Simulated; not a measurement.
Correcting a cheap level on S-containing molecules

The atomisation enthalpy at 298 K in kJ/mol of 7 S-containing molecules: x at wB97M-V/def2-TZVPP, y from tabulated heats of molecules and atoms (CRC Handbook of Chemistry and Physics). Shapes, held fixed at every level: PBE0-D4/def2-TZVP. Flexible molecules stand in one conformer, not always the lowest. Computed values hold a harmonic thermal term (PBE/def2-SVP, PBE0-D4/def2-TZVP) and the atoms' spin-orbit lowering. Programs: an electronic-structure code.

| molecule | x (kJ/mol) | y (kJ/mol) |
| --- | --- | --- |
| C2H5NS (thioacetamide) | 3280 | 3262 |
| C3H6S (thietane) | 3689 | 3675 |
| C3H6S2 (1,3-dithiolane) | 4004 | 4003 |
| C3H6S3 (1,3,5-trithiane) | 4245 | 4210 |
| C3H8S (1-propanethiol) | 4261 | ? |
| C4H10OS (diethyl sulfoxide) | 5779 | 5779 |
| C5H10S (cyclopentanethiol) | 6108 | 6089 |

Fit y = c + s·x to the known rows and predict y for C3H8S.


1. Means of the 6 rows: x = 4517.50, y = 4503.0.
2. Σ(Δx)² = 6676830, Σ(Δx·Δy) = 6690535, so the slope is 6690535/6676830 = 1.0021.
3. Intercept: 4503.0 − (1.0021) × 4517.50 = -24.0. The largest residual of the fit is 20.
4. C3H8S: -24.0 + 1.0021 × 4261 = 4246 kJ/mol.

The tabulated heats give 4239 kJ/mol, so the prediction is off by +7 kJ/mol, within the largest residual. Uncorrected, wB97M-V/def2-TZVPP misses it by +22 kJ/mol, and the other rows by 14 on average. The line removes about 70 % of this miss. Left out in turn, the other rows are missed by 14 kJ/mol on average, hardly better than no correction.

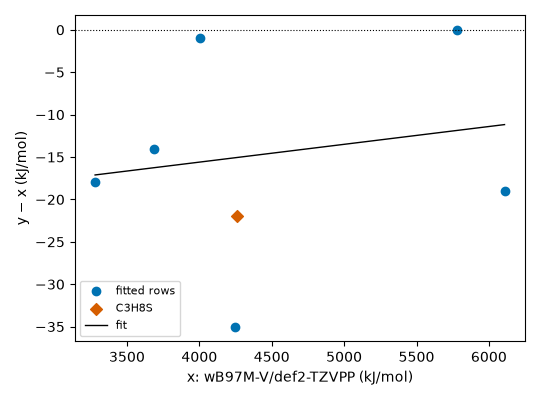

The correction y − x against x, with the fitted line and the withheld molecule.

Cost: 14 timed runs behind this (inputs of 9 to 16 atoms) needed 3.6 s to 3.2 min of wall time each (median 32 s), on 1 to 4 threads of various AMD EPYC, Arm Neoverse and Intel Xeon processors, plus one NVIDIA H100 GPU for 6 of the runs. The hosts and some GPUs were shared, and the program was a development build.
